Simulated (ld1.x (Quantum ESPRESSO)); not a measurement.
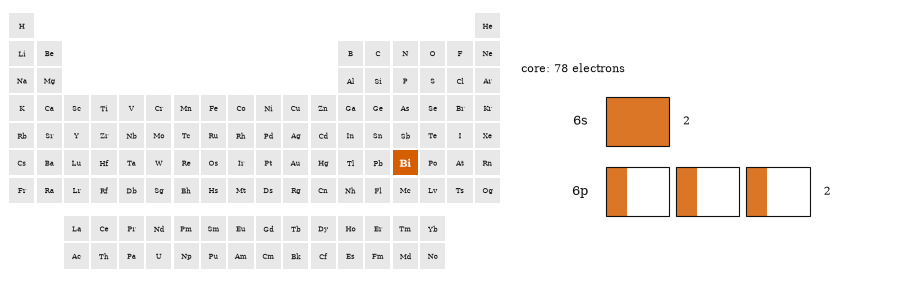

Figure 1. Left, the place of bismuth in the periodic table; right, the valence shells of the reference configuration: a box for each of the 2l + 1 orbitals, shaded by the share of the shell that is filled, with the electron count at the right. The shells are those of the unaltered input.

# Pseudopotential generation for Bi

System: bismuth (Bi, Z = 83), core [Xe] 4f14 5d10, reference valence 6s2 6p2 (an ion of charge +1), valence charge 5. (This line and the method describe the unaltered input from which the odd one was made.)
Method: ultrasoft potential, PBE, scalar-relativistic, made with ld1.x (Quantum ESPRESSO) 7.5.

The input:
```
 &input
   title='Bi', zed=83., rel=1, dft='PBE', iswitch=3,
   config='[Xe] 4f14 5d10 6s2 6p2 6d-2',
   nld=3, rlderiv=2.65, eminld=-4.0, emaxld=5.0, deld=0.02
 /
 &inputp
   pseudotype=3, tm=.true., lloc=-1, rcloc=1.90,
   nlcc=.false.,
   which_augfun='PSQ', rmatch_augfun_nc=.true.,
   file_pseudopw='Bi.UPF', file_wfcaegen='ae.wfc', file_wfcncgen='nc.wfc', file_beta='beta', file_chi='chi', file_wfcusgen='us.wfc'
 /
6
6S  1  0   2.00   0.00  1.95  2.10  0.0
6S  1  0   0.00   0.05  1.95  2.10  0.0
6P  2  1   2.00   0.00  1.80  2.40  0.0
6P  2  1   0.00  -0.20  1.80  2.40  0.0
6D  3  2  -2.00   0.15  2.15  2.45  0.0
 &test
   configts(1)='6s2 6p2'
 /
```

Launched with:
```bash
ld1.x < Bi.in > Bi.out
```

Output:
```
     Program LD1 v.7.5

 %%%%%%%%%%%%%%%%%%%%%%%%%%%%%%%%%%%%%%%%%%%%%%%%%%%%%%%%%%%%%%%%%%%%%%%%%%%%%%
     Error in routine read_psconfig (5010):
     reading pseudo wavefunctions configuration
 %%%%%%%%%%%%%%%%%%%%%%%%%%%%%%%%%%%%%%%%%%%%%%%%%%%%%%%%%%%%%%%%%%%%%%%%%%%%%%

     stopping ...
```

Outcome:

| quantity | value |
| --- | --- |
| outcome | refused by the program |
| hardware | 1 CPU thread, shared host |

Diagnosis:

One thing in this input was made wrong on purpose: count of waves off by +1. The generator stopped with the message “read_psconfig: reading pseudo wavefunctions configuration”.

Cost: the run behind this lasted 0.01 s of wall time on one thread (processor not recorded).
